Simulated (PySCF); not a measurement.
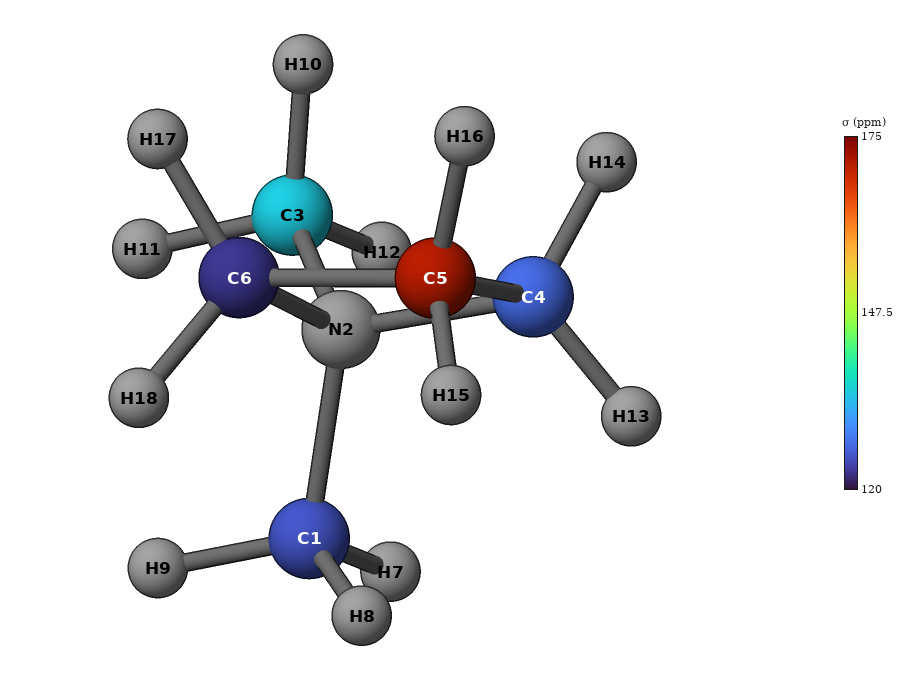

Atoms are coloured by their isotropic NMR shieldings (C only, the others grey). Charge +1, singlet. Geometry: a frame of a GFN2-xTB molecular-dynamics simulation, not a minimum. Properties computed with GIAO PBE0/pcSseg-1 NMR shielding, non-relativistic, gas phase (PySCF 2.14.0).

Which C atom is the most shielded (lowest chemical shift)?

C5 (170.7 ppm).

Which C atom is the least shielded (highest chemical shift)?

C6 (122.8 ppm).

How wide is the range of C shifts?

47.9 ppm.

List the isotropic NMR shieldings of the C atoms.

```csv
atom,σ (ppm)
C1,125.3
C3,135.2
C4,127.0
C5,170.7
C6,122.8
```

Timing: the PBE0/pcSseg-1 NMR shielding run behind this (18 atoms in its input) took 44 s of wall time on one thread (processor not recorded).
